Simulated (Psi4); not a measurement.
# Geometry relaxation of GaH₂SCl₃ (part 1 of 4)

GaH₂SCl₃, computed with PBE0/def2-TZVP, RKS, dispersion D4 (Psi4 1.11).

The run did not end well.

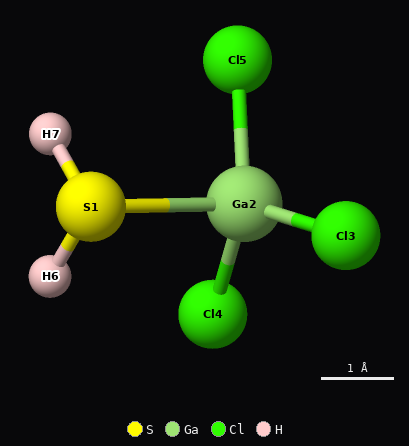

Figure 1. The input geometry (ball-and-stick view, seen at a tilt; atoms are numbered from 1 in the order of the input). Sticks mark near contacts. Bond lengths as drawn: Cl–Ga 2.14 to 2.15 Å, Ga–S 2.54 Å and H–S 1.38 Å.

## What the run reported

```tsv
quantity	value
outcome	stopped at the time limit
hardware	2 threads of Intel Xeon @ 2.50GHz (Skylake/Cascade Lake), 189 GiB of memory available, shared host
wall time	22 min (CPU time 48 min)
peak memory	1.3 GiB
```

## Diagnosis

The run was cut off by its time limit, so the output is incomplete.

## Input (input.in)
```
memory 3.3 GB

molecule molecule1 {
  0 1
  S     -0.568085     0.909104     1.126052
  Ga     0.351524    -0.858946    -0.445560
  Cl     1.379728    -2.127999     0.936013
  Cl    -1.496378    -1.588347    -1.269699
  Cl     1.539520     0.409171    -1.711432
  H     -1.878935     0.688475     0.753575
  H     -0.400714     1.929100     0.211384
  symmetry c1
}

set {
  reference rks
  scf_type df
  geom_maxiter 50
  max_force_g_convergence 0.0002
}

energy_value = opt('pbe0-d4/def2-TZVP')
print_variables()
```

Command:
```bash
psi4 -n 2 input.in input.out
```

## The program's output
```
Psi4 1.11 release

gradient() will perform analytic gradient computation.

   => Loading Basis Set <=

    Name: DEF2-TZVP
    Role: ORBITAL
    Keyword: BASIS

   => PBE0-D4(BJ,EEQ)ATM: Empirical Dispersion <=

        a1 =       0.400856
        a2 =       5.029288
       alp =      16.000000
        s6 =       1.000000
        s8 =       1.200655
        s9 =       1.000000
        ga =       3.000000
        gc =       2.000000
        wf =       6.000000

         ---------------------------------------------------------
                                   SCF
                              RKS Reference
                        2 Threads,   3147 MiB Core
         ---------------------------------------------------------

  ==> Geometry <==

    Molecular point group: c1
    Full point group: C1

    Geometry (in Angstrom), charge = 0, multiplicity = 1:

       Center              X                  Y                   Z               Mass
    ------------   -----------------  -----------------  -----------------  -----------------
         S           -0.825638754453     1.597909538567     1.440031550982    31.972071174400
         GA           0.093970245547    -0.170140461433    -0.131580449018    68.925573500000
         CL           1.122174245547    -1.439193461433     1.249992550982    34.968852682000
         CL          -1.753931754453    -0.899541461433    -0.955719449018    34.968852682000
         CL           1.281966245547     1.097976538567    -1.397452449018    34.968852682000
         H           -2.136488754453     1.377280538567     1.067554550982     1.007825032230
         H           -0.658267754453     2.617905538567     0.525363550982     1.007825032230

  Running in c1 symmetry.

  Rotational constants: A =      0.03705  B =      0.03670  C =      0.03535 [cm^-1]
  Rotational constants: A =   1110.72661  B =   1100.14204  C =   1059.70870 [MHz]
  Nuclear repulsion =  776.553610787850516

  Charge       = 0
  Multiplicity = 1
  Electrons    = 100
  Nalpha       = 50
  Nbeta        = 50

  ==> Algorithm <==

  SCF Algorithm Type is DF.
  DIIS enabled.
  MOM disabled.
  Fractional occupation disabled.
  Guess Type is SAD.
  Energy threshold   = 1.00e-08
  Density threshold  = 1.00e-08
  Integral threshold = 1.00e-12

  ==> Primary Basis <==

  Basis Set: DEF2-TZVP
    Blend: DEF2-TZVP
    Number of shells: 76
    Number of basis functions: 208
    Number of Cartesian functions: 235
    Spherical Harmonics?: true
    Max angular momentum: 3

  ==> DFT Potential <==

   => LibXC <=

    Version 7.1.2

   => Composite Functional: PBE0-D4BJEEQATM <=

    PBE0-d4bjeeqatm Hyb-GGA Exchange-Correlation Functional

    Deriv               =              1
    GGA                 =           TRUE
    Meta                =          FALSE

    Exchange Hybrid     =           TRUE
    MP2 Hybrid          =          FALSE

   => Exchange Functionals <=

    0.7500   Perdew, Burke & Ernzerhof

   => Exact (HF) Exchange <=

    0.2500               HF

   => Correlation Functionals <=

    1.0000   Perdew, Burke & Ernzerhof

   => LibXC Density Thresholds  <==

    XC_HYB_GGA_XC_PBEH:  1.00E-15

   => Molecular Quadrature <=

    Radial Scheme          =       TREUTLER
    Pruning Scheme         =           NONE
    Nuclear Scheme         =       TREUTLER

    Blocking Scheme        =         OCTREE
    BS radius alpha        =              1
    Pruning alpha          =              1
    Radial Points          =             75
    Spherical Points       =            302
    Total Points           =         149401
    Total Blocks           =           1205
    Max Points             =            256
    Max Functions          =            183
    Weights Tolerance      =       1.00E-15

   => Loading Basis Set <=

    Name: (DEF2-TZVP AUX)
    Role: JKFIT
    Keyword: DF_BASIS_SCF

  ==> Integral Setup <==

  DFHelper Memory: AOs need 0.258 GiB; user supplied 1.749 GiB.
  SCF_SUBTYPE=INCORE selected. In-core MEM_DF algorithm will be used.
  Using in-core AOs.

  ==> MemDFJK: Density-Fitted J/K Matrices <==

    J tasked:                   Yes
    K tasked:                   Yes
    wK tasked:                   No
    Memory [MiB]:              1791
    Algorithm:                 Core
    Schwarz Cutoff:           1E-12
    Mask sparsity (%):       7.8911
    Fitting Condition:        1E-10

   => Auxiliary Basis Set <=

  Basis Set: (DEF2-TZVP AUX)
    Blend: DEF2-UNIVERSAL-JKFIT
    Number of shells: 224
    Number of basis functions: 814
    Number of Cartesian functions: 1031
    Spherical Harmonics?: true
    Max angular momentum: 5

  Cached 100.0% of DFT collocation blocks in 0.556 [GiB].

  Minimum eigenvalue in the overlap matrix is 6.1113992866E-03.
  Reciprocal condition number of the overlap matrix is 1.2124603746E-03.
    Using symmetric orthogonalization.

  ==> Pre-Iterations <==

  SCF Guess: Superposition of Atomic Densities via on-the-fly atomic UHF (no occupation information).

   -------------------------
    Irrep   Nso     Nmo
   -------------------------
     A        208     208
   -------------------------
    Total     208     208
   -------------------------

  ==> Iterations <==

                           Total Energy        Delta E     RMS |[F,P]|

   @DF-RKS iter SAD: -3700.92735944353581   -3.70093e+03   0.00000e+00
   @DF-RKS iter   1: -3702.00932847837112   -1.08197e+00   1.64216e-02 DIIS/ADIIS
   @DF-RKS iter   2: -3641.15499083172836    6.08543e+01   4.82572e-02 DIIS/ADIIS
   @DF-RKS iter   3: -3704.04856829108166   -6.28936e+01   2.75264e-03 DIIS/ADIIS
   @DF-RKS iter   4: -3704.13546609242894   -8.68978e-02   2.19461e-03 DIIS/ADIIS
   @DF-RKS iter   5: -3704.24943992966610   -1.13974e-01   5.68303e-04 DIIS/ADIIS
   @DF-RKS iter   6: -3704.25269046611402   -3.25054e-03   1.13358e-04 DIIS/ADIIS
   @DF-RKS iter   7: -3704.25291492465931   -2.24459e-04   5.13892e-05 DIIS
   @DF-RKS iter   8: -3704.25297017585126   -5.52512e-05   9.84113e-06 DIIS
   @DF-RKS iter   9: -3704.25297171953389   -1.54368e-06   2.30585e-06 DIIS
   @DF-RKS iter  10: -3704.25297179533891   -7.58050e-08   6.20168e-07 DIIS
   @DF-RKS iter  11: -3704.25297180291591   -7.57700e-09   9.58520e-08 DIIS
   @DF-RKS iter  12: -3704.25297180307507   -1.59162e-10   2.94438e-08 DIIS
   @DF-RKS iter  13: -3704.25297180310463   -2.95586e-11   5.60481e-09 DIIS
  Energy and wave function converged.

  ==> Post-Iterations <==

   Electrons on quadrature grid:
      Ntotal   =   99.9999664358 ; deviation = -3.356e-05

    Orbital Energies [Eh]
    ---------------------

    Doubly Occupied:

       1A   -372.952745     2A   -101.691488     3A   -101.691371
       4A   -101.689041     5A    -89.116737     6A    -46.094740
       7A    -40.809006     8A    -40.806700     9A    -40.806594
      10A     -9.518239    11A     -9.518101    12A     -9.515774
      13A     -8.095919    14A     -7.249889    15A     -7.249735
      16A     -7.247508    17A     -7.245325    18A     -7.245193
      19A     -7.244970    20A     -7.244845    21A     -7.242777
      22A     -7.242498    23A     -6.031572    24A     -6.028995
      25A     -6.025128    26A     -5.611664    27A     -3.881790
      28A     -3.877018    29A     -3.876809    30A     -0.915973
      31A     -0.915323    32A     -0.915234    33A     -0.905667
      34A     -0.905571    35A     -0.847925    36A     -0.824733
      37A     -0.813759    38A     -0.812181    39A     -0.523501
      40A     -0.494878    41A     -0.452612    42A     -0.394255
      43A     -0.391723    44A     -0.387598    45A     -0.338435
      46A     -0.338232    47A     -0.333156    48A     -0.331907
      49A     -0.331499    50A     -0.323488

    Virtual:

      51A     -0.049457    52A     -0.040053    53A     -0.026290
      54A      0.013522    55A      0.060045    56A      0.062886
      57A      0.138201    58A      0.146323    59A      0.157128
      60A      0.161249    61A      0.168264    62A      0.173082
      63A      0.185073    64A      0.207632    65A      0.218239
      66A      0.252332    67A      0.260286    68A      0.269640
      69A      0.294197    70A      0.308299    71A      0.320235
      72A      0.328438    73A      0.356138    74A      0.360029
      75A      0.364100    76A      0.370565    77A      0.374913
      78A      0.394310    79A      0.400153    80A      0.416645
      81A      0.435457    82A      0.436494    83A      0.440906
      84A      0.464502    85A      0.472915    86A      0.507699
      87A      0.526630    88A      0.528218    89A      0.554255
      90A      0.576061    91A      0.601101    92A      0.617518
      93A      0.632159    94A      0.634215    95A      0.639705
      96A      0.644050    97A      0.647181    98A      0.770972
      99A      0.777885   100A      0.795828   101A      0.832581
     102A      0.837705   103A      0.928771   104A      0.957795
     105A      0.962281   106A      1.050352   107A      1.055666
     108A      1.070114   109A      1.107678   110A      1.110755
     111A      1.158403   112A      1.163622   113A      1.186976
     114A      1.209736   115A      1.226826   116A      1.245844
     117A      1.335899   118A      1.348482   119A      1.393015
     120A      1.421540   121A      1.448812   122A      1.574529
     123A      1.613325   124A      1.619872   125A      1.630559
     126A      1.703555   127A      1.708661   128A      1.763634
     129A      1.772660   130A      1.784330   131A      1.795323
     132A      1.800867   133A      1.805479   134A      1.818923
     135A      1.821246   136A      1.855450   137A      1.884162
     138A      1.895471   139A      1.897556   140A      1.944385
     141A      1.946439   142A      1.952305   143A      1.959182
     144A      1.979440   145A      1.989093   146A      1.991635
     147A      2.080377   148A      2.081566   149A      2.096073
     150A      2.099442   151A      2.100147   152A      2.101888
     153A      2.102971   154A      2.104328   155A      2.106655
     156A      2.107402   157A      2.118422   158A      2.155854
     159A      2.188424   160A      2.194451   161A      2.197701
     162A      2.205923   163A      2.224219   164A      2.236232
     165A      2.258611   166A      2.261367   167A      2.272086
     168A      2.273796   169A      2.280528   170A      2.287339
     171A      2.292484   172A      2.300969   173A      2.323675
     174A      2.328596   175A      2.342853   176A      2.548885
     177A      2.565504   178A      2.583547   179A      2.599101
     180A      2.629416   181A      2.651072   182A      2.675076
     183A      2.677862   184A      2.723487   185A      2.826961
     186A      2.861479   187A      2.873975   188A      2.985023
     189A      3.804208   190A      4.252658   191A      4.257063
     192A      5.284706   193A      8.861710   194A      8.889553
     195A      8.986054   196A     10.777715   197A     10.784217
     198A     10.788651   199A     10.790111   200A     10.812792
     201A     10.816136   202A     11.027366   203A     11.138406
     204A     11.144268   205A     18.799837   206A     24.898977
     207A     24.902112   208A     25.059924

    Final Occupation by Irrep:
              A
    DOCC [    50 ]
    NA   [    50 ]
    NB   [    50 ]

  @DF-RKS Final Energy: -3704.25297180310463

   => Energetics <=

    Nuclear Repulsion Energy =            776.5536107878505163
    One-Electron Energy =               -6692.3215506692567942
    Two-Electron Energy =                2351.5820885983680455
    DFT Exchange-Correlation Energy =    -140.0576192655051102
    Empirical Dispersion Energy =          -0.0095012545610044
    VV10 Nonlocal Energy =                  0.0000000000000000
    Total Energy =                      -3704.2529718031046286

Computation Completed

Properties will be evaluated at   0.000000,   0.000000,   0.000000 [a0]

Properties computed using the SCF density matrix

 Multipole Moments:

 ------------------------------------------------------------------------------------
     Multipole            Electronic (a.u.)      Nuclear  (a.u.)        Total (a.u.)
 ------------------------------------------------------------------------------------

 L = 1.  Multiply by 2.5417464519 to convert [e a0] to [Debye]
 Dipole X            :          2.9220635           -3.8519241           -0.9298606
 Dipole Y            :         -4.5963173            6.0367147            1.4403974
 Dipole Z            :         -2.5923601            3.4022253            0.8098653
 Magnitude           :                                                    1.8961189

 ------------------------------------------------------------------------------------

	total time  =         31 seconds =       0.52 minutes

         ------------------------------------------------------------
                                   SCF GRAD
         ------------------------------------------------------------

  ==> Geometry <==

    Molecular point group: c1
    Full point group: C1

    Geometry (in Angstrom), charge = 0, multiplicity = 1:

       Center              X                  Y                   Z               Mass
    ------------   -----------------  -----------------  -----------------  -----------------
         S           -0.825638754453     1.597909538567     1.440031550982    31.972071174400
         GA           0.093970245547    -0.170140461433    -0.131580449018    68.925573500000
         CL           1.122174245547    -1.439193461433     1.249992550982    34.968852682000
         CL          -1.753931754453    -0.899541461433    -0.955719449018    34.968852682000
         CL           1.281966245547     1.097976538567    -1.397452449018    34.968852682000
         H           -2.136488754453     1.377280538567     1.067554550982     1.007825032230
         H           -0.658267754453     2.617905538567     0.525363550982     1.007825032230

  Nuclear repulsion =  776.553610787850516

  ==> Basis Set <==

  Basis Set: DEF2-TZVP
    Blend: DEF2-TZVP
    Number of shells: 76
    Number of basis functions: 208
    Number of Cartesian functions: 235
    Spherical Harmonics?: true
    Max angular momentum: 3

  ==> DFJKGrad: Density-Fitted SCF Gradients <==

    Gradient:                    1
    J tasked:                  Yes
    K tasked:                  Yes
    wK tasked:                  No
    Integrals threads:           2
    Memory [MiB]:             2360
    Schwarz Cutoff:          1E-12
    Fitting Condition:       1E-10

   => Auxiliary Basis Set <=

  Basis Set: (DEF2-TZVP AUX)
    Blend: DEF2-UNIVERSAL-JKFIT
    Number of shells: 224
    Number of basis functions: 814
    Number of Cartesian functions: 1031
    Spherical Harmonics?: true
    Max angular momentum: 5

   => Molecular Quadrature <=

    Radial Scheme          =       TREUTLER
    Pruning Scheme         =           NONE
    Nuclear Scheme         =       TREUTLER

    Blocking Scheme        =         OCTREE
    BS radius alpha        =              1
    Pruning alpha          =              1
    Radial Points          =             75
    Spherical Points       =            302
    Total Points           =         149401
    Total Blocks           =           1205
    Max Points             =            256
    Max Functions          =            183
    Weights Tolerance      =       1.00E-15

  -Total Gradient:
     Atom            X                  Y                   Z
    ------   -----------------  -----------------  -----------------
       1        0.012938920278    -0.009089006129     0.014911143881
       2        0.000027606441    -0.000450104249     0.000003270257
       3       -0.000099535438    -0.000018111423    -0.000015700530
       4       -0.000211975563    -0.000142830131     0.000036601543
       5       -0.000018754792    -0.000119189544    -0.000070932261
       6       -0.015484920819    -0.002832815937    -0.004125063549
[... cut ...]

	total time  =         18 seconds =       0.30 minutes

         ------------------------------------------------------------
                                   SCF GRAD
         ------------------------------------------------------------

  ==> Geometry <==

    Molecular point group: c1
    Full point group: C1

    Geometry (in Angstrom), charge = 0, multiplicity = 1:

       Center              X                  Y                   Z               Mass
    ------------   -----------------  -----------------  -----------------  -----------------
         S           -0.710069082272     1.718626700556     1.315955468277    31.972071174400
         GA           0.087480508480    -0.179298444094    -0.131295317310    68.925573500000
         CL           0.794747728915    -1.517825455440     1.386503025562    34.968852682000
         CL          -1.758253712876    -0.706849546011    -1.101451078832    34.968852682000
         CL           1.531699058687     0.906949477360    -1.287558490163    34.968852682000
         H           -1.839933147506     1.102479829242     1.707137969889     1.007825032230
         H           -1.331574606998     2.359969018617     0.309369573006     1.007825032230

  Nuclear repulsion =  778.552044138620317

   => Molecular Quadrature <=

    Radial Scheme          =       TREUTLER
    Pruning Scheme         =           NONE
    Nuclear Scheme         =       TREUTLER

    Blocking Scheme        =         OCTREE
    BS radius alpha        =              1
    Pruning alpha          =              1
    Radial Points          =             75
    Spherical Points       =            302
    Total Points           =         149503
    Total Blocks           =           1187
    Max Points             =            256
    Max Functions          =            183
    Weights Tolerance      =       1.00E-15

  -Total Gradient:
     Atom            X                  Y                   Z
    ------   -----------------  -----------------  -----------------
       1       -0.000152685497    -0.000337015497    -0.000126066295
       2       -0.000163130582     0.000250184905     0.000017468423
       3        0.000094070741    -0.000125907902     0.000017340849
       4       -0.000139470057     0.000061294500     0.000134930247
       5        0.000141018342     0.000316902008     0.000084276974
       6        0.000207673430     0.000189590891    -0.000139715279
       7       -0.000068567144     0.000071949999    -0.000023616220
```
